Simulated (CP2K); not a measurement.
# CBrF2 (bromodifluoromethyl radical): USCS-MP2/ccGRB-D (core potential, ngrids 5)

What is the vertical doublet–quartet gap of CBrF2 (bromodifluoromethyl radical) at USCS-MP2/ccGRB-D (core potential, ngrids 5)? 

The results are computed with CP2K 2026.2.

1 further run of the same task is left out (it didn't finish).

## (1) The system as given

CBrF2: 4 atoms, total charge 0, spin state doublet. As SMILES, `F[C](F)Br`. The coordinates come from a GFN2-xTB relaxation.

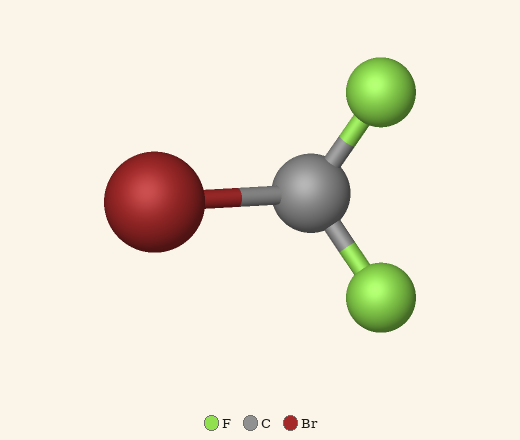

Viewed from a chosen angle; fluorine green, carbon grey, bromine red.

## (2) A single-point energy at USCS-MP2/ccGRB-D (core potential, ngrids 5)

Contents of molecule.inp:

```
&GLOBAL
  PROJECT molecule
  RUN_TYPE ENERGY
  PRINT_LEVEL MEDIUM
&END GLOBAL
&FORCE_EVAL
  METHOD QUICKSTEP
  &DFT
    BASIS_SET_FILE_NAME BASIS_ccGRB_UZH
    POTENTIAL_FILE_NAME POTENTIAL_UZH
    CHARGE 0
    MULTIPLICITY 2
    SPIN_POLARIZED T
    &QS
      METHOD GPW
      EPS_DEFAULT 1.0E-10
    &END QS
    &MGRID
      CUTOFF 450
      REL_CUTOFF 50
      NGRIDS 5
    &END MGRID
    &POISSON
      PERIODIC NONE
      POISSON_SOLVER WAVELET
    &END POISSON
    &SCF
      SCF_GUESS ATOMIC
      EPS_SCF 1.0E-06
      MAX_SCF 50
      &OT ON
        MINIMIZER DIIS
        PRECONDITIONER FULL_ALL
      &END OT
      &OUTER_SCF
        EPS_SCF 1.0E-06
        MAX_SCF 10
      &END OUTER_SCF
    &END SCF
    &XC
      &XC_FUNCTIONAL NONE
      &END XC_FUNCTIONAL
      &HF
        FRACTION 1
        &SCREENING
          EPS_SCHWARZ 1.0E-09
          SCREEN_ON_INITIAL_P F
        &END SCREENING
        &INTERACTION_POTENTIAL
          POTENTIAL_TYPE COULOMB
        &END INTERACTION_POTENTIAL
        &MEMORY
          MAX_MEMORY 1050
        &END MEMORY
      &END HF
      &WF_CORRELATION
        &MP2
          METHOD DIRECT_CANONICAL
        &END MP2
        SCALE_S 1.2
        SCALE_T 0.333333
        MEMORY 900
      &END WF_CORRELATION
    &END XC
    &PRINT
      &MOMENTS
        PERIODIC F
        REFERENCE COM
        MAX_MOMENT 1
      &END MOMENTS
      &MO_CUBES
        NLUMO 5
        NHOMO -1
        WRITE_CUBE F
      &END MO_CUBES
      &HIRSHFELD OFF
      &END HIRSHFELD
    &END PRINT
  &END DFT
  &SUBSYS
    &CELL
      ABC [angstrom] 9.2 9.2 9.2
      PERIODIC NONE
    &END CELL
    &COORD
      F      5.470045     5.208230     5.613825
      C      4.627335     4.586730     4.801895
      F      5.201925     3.513790     4.278965
      Br     3.729955     5.686210     3.586175
    &END COORD
    &KIND F
      BASIS_SET ccGRB-D-q7
      POTENTIAL GTH-PBE0-q7
    &END KIND
    &KIND C
      BASIS_SET ccGRB-D-q4
      POTENTIAL GTH-PBE0-q4
    &END KIND
    &KIND Br
      BASIS_SET ccGRB-D-q7
      POTENTIAL GTH-PBE0-q7
    &END KIND
  &END SUBSYS
&END FORCE_EVAL
```

Run with:

```bash
$ OMP_NUM_THREADS=1 cp2k.psmp -i molecule.inp -o molecule.out
```

The program printed:

```text
CP2K| version string:                                       CP2K version 2026.2
[...]
 GLOBAL| Method name                                                        CP2K
[...]
 GLOBAL| Run type                                                         ENERGY
[...]
 DFT| Spin unrestricted (spin-polarized) Kohn-Sham calculation               UKS
 DFT| Multiplicity                                                             2
[...]
 DFT| Charge                                                                   0
[...]
 QS| Method:                                                                 GPW
[...]
 QS| Density cutoff [a.u.]:                                                225.0
[...]
 QS| Relative density cutoff [a.u.]:                                        25.0
[...]
                             - Atoms:                                          4
[...]
                             - Spherical basis functions:                     52
[...]
 Number of electrons:                                                         13
[...]
     1 OT DIIS     0.15E+00    2.2     0.08112938       -64.2130612394 -6.42E+01
[...]
    30 OT DIIS     0.15E+00    1.0     0.00000092       -66.4609372909 -6.49E-10
  *** SCF run converged in    30 steps ***
[...]
  Overlap energy of the core charge distribution:               0.00000003312013
  Self energy of the core charge distribution:               -172.72212411794106
  Core Hamiltonian energy:                                     46.85443983270632
  Hartree energy:                                              72.08281497909546
  Exchange-correlation energy:                                  0.00000000000000
  Hartree-Fock Exchange energy:                               -12.67606801792646
  Total energy:                                               -66.46093729094562
[...]
                     Mulliken Population Analysis
 #  Atom  Element  Kind  Atomic population (alpha,beta) Net charge  Spin moment
       1     F        1         3.584325     3.561645    -0.145970     0.022680
       2     C        2         2.258860     1.376788     0.364351     0.882072
       3     F        1         3.584158     3.561435    -0.145593     0.022724
       4     Br       3         3.572657     3.500132    -0.072789     0.072525
 # Total charge and spin       13.000000    12.000000    -0.000000     1.000000
[...]
  Dipole moment [Debye]
    X= -0.6913280E+00 Y=  0.2405867E+00 Z= -0.1688564E+00  Total=      0.7512182
[...]
 WARNING : did not converge in ot_eigensolver
 number of iterations          299  exceeded maximum
 current gradient / target gradient   1.0947412038698044E-004  /    1.0000000000000001E-005
[...]
 WARNING : did not converge in ot_eigensolver
 number of iterations          299  exceeded maximum
 current gradient / target gradient   1.4495073101068075E-005  /    1.0000000000000001E-005
[...]
 HOMO - LUMO gap [eV] :   14.876690
[...]
 ENERGY| Total FORCE_EVAL ( QS ) energy [hartree]            -66.944842364979408
[...]
```

Wall time 41 s (1 thread of AMD EPYC 7R13 (Zen 3), shared host); peak memory 0.73 GiB.

## (3) The quartet at the same level

Contents of mol.inp:

```
&GLOBAL
  PROJECT_NAME mol
  RUN_TYPE ENERGY
  PRINT_LEVEL MEDIUM
&END
&FORCE_EVAL
  METHOD QS
  &DFT
    BASIS_SET_FILE_NAME BASIS_ccGRB_UZH
    POTENTIAL_FILE_NAME POTENTIAL_UZH
    CHARGE 0
    MULTIPLICITY 4
    UKS T
    &QS
      METHOD GPW
      EPS_DEFAULT 1.0E-10
    &END
    &MGRID
      CUTOFF 450
      REL_CUTOFF 50
      NGRIDS 5
    &END
    &POISSON
      PERIODIC NONE
      POISSON_SOLVER WAVELET
    &END
    ! SCF settings
    &SCF
      SCF_GUESS ATOMIC
      EPS_SCF 1.0E-06
      MAX_SCF 50
      &OT ON
        MINIMIZER CG
        PRECONDITIONER FULL_SINGLE_INVERSE
      &END
      &OUTER_SCF
        EPS_SCF 1.0E-06
        MAX_SCF 8
      &END
    &END
    &XC
      &XC_FUNCTIONAL NONE
      &END
      &HF
        FRACTION 1
        &SCREENING
          EPS_SCHWARZ 1.0E-09
          SCREEN_ON_INITIAL_P F
        &END
        &INTERACTION_POTENTIAL
          POTENTIAL_TYPE COULOMB
        &END
        &MEMORY
          MAX_MEMORY 1050
        &END
      &END
      &WF_CORRELATION
        &MP2
          METHOD DIRECT_CANONICAL
        &END
        SCALE_S 1.2
        SCALE_T 0.333333
        MEMORY 900
      &END
    &END
    ! extra output
    &PRINT
      &MOMENTS
        PERIODIC F
        REFERENCE COM
        MAX_MOMENT 1
      &END
      &MO_CUBES
        NLUMO 3
        NHOMO -1
        WRITE_CUBE F
      &END
      &HIRSHFELD OFF
      &END
    &END
  &END
  ! atoms, cell and kinds
  &SUBSYS
    &CELL
      ABC [angstrom] 9.2 9.2 9.2
      PERIODIC NONE
    &END
    &COORD
      F      5.470045     5.208230     5.613825
      C      4.627335     4.586730     4.801895
      F      5.201925     3.513790     4.278965
      Br     3.729955     5.686210     3.586175
    &END
    &KIND F
      BASIS_SET ccGRB-D-q7
      POTENTIAL GTH-PBE0-q7
    &END
    &KIND C
      BASIS_SET ccGRB-D-q4
      POTENTIAL GTH-PBE0-q4
    &END
    &KIND Br
      BASIS_SET ccGRB-D-q7
      POTENTIAL GTH-PBE0-q7
    &END
  &END
&END
```

Run with:

```bash
$ OMP_NUM_THREADS=1 cp2k.psmp -i mol.inp -o mol.out
```

The program printed:

```text
CP2K| version string:                                       CP2K version 2026.2
[...]
 GLOBAL| Method name                                                        CP2K
[...]
 GLOBAL| Run type                                                         ENERGY
[...]
 DFT| Spin unrestricted (spin-polarized) Kohn-Sham calculation               UKS
 DFT| Multiplicity                                                             4
[...]
 DFT| Charge                                                                   0
[...]
 QS| Method:                                                                 GPW
[...]
 QS| Density cutoff [a.u.]:                                                225.0
[...]
 QS| Relative density cutoff [a.u.]:                                        25.0
[...]
                             - Atoms:                                          4
[...]
                             - Spherical basis functions:                     52
[...]
 Number of electrons:                                                         14
[...]
     1 OT CG       0.80E-01    2.5     0.10801200       -64.3694893897 -6.44E+01
[...]
    37 OT CG       0.46E+00    1.3     0.00000058       -66.2332198250 -3.45E-10
  *** SCF run converged in    37 steps ***
[...]
  Overlap energy of the core charge distribution:               0.00000003312013
  Self energy of the core charge distribution:               -172.72212411794106
  Core Hamiltonian energy:                                     47.43926577815625
  Hartree energy:                                              71.83899719232410
  Exchange-correlation energy:                                  0.00000000000000
  Hartree-Fock Exchange energy:                               -12.78935871065457
  Total energy:                                               -66.23321982499515
[...]
                     Mulliken Population Analysis
 #  Atom  Element  Kind  Atomic population (alpha,beta) Net charge  Spin moment
       1     F        1         3.622946     3.584255    -0.207201     0.038692
       2     C        2         2.618979     1.166139     0.214882     1.452840
       3     F        1         3.622752     3.584055    -0.206807     0.038697
       4     Br       3         4.135323     2.665551     0.199126     1.469772
 # Total charge and spin       14.000000    11.000000    -0.000000     3.000000
[...]
  Dipole moment [Debye]
    X= -0.1414377E+01 Y=  0.8175667E+00 Z= -0.7563715E+00  Total=      1.8002712
[...]
 HOMO - LUMO gap [eV] :   10.431004
[...]
 ENERGY| Total FORCE_EVAL ( QS ) energy [hartree]            -66.692285432084034
[...]
```

Run time: 3 min. Hardware: 1 thread of AMD EPYC 7R13 (Zen 3), shared host; peak memory 0.73 GiB.

## (4) Summary of results

At USCS-MP2/ccGRB-D (core potential, ngrids 5):

| quantity | value |
| --- | --- |
| doublet: total energy | -66.94484 Eh |
| doublet: dipole moment (of the density that the program reports) | 0.75 D |
| doublet: HOMO energy (Hartree–Fock orbitals) (highest over α and β) | -11.12 eV |
| doublet: LUMO energy (Hartree–Fock orbitals) (lowest over α and β) | 2.53 eV |
| doublet: correlation energy | -483.9 mEh |
| doublet: ⟨S²⟩ of the reference determinant | 0.759 |
| quartet: total energy | -66.69229 Eh |
| quartet: dipole moment (of the density that the program reports) | 1.80 D |
| quartet: HOMO energy (Hartree–Fock orbitals) (highest over α and β) | -6.15 eV |
| quartet: LUMO energy (Hartree–Fock orbitals) (lowest over α and β) | -2.39 eV |
| quartet: correlation energy | -459.1 mEh |
| quartet: ⟨S²⟩ of the reference determinant | 3.767 |
| vertical energy of the quartet above the doublet | 6.872 eV |

What this shows: At this shape the quartet lies 6.87 eV (158 kcal/mol) above the doublet.
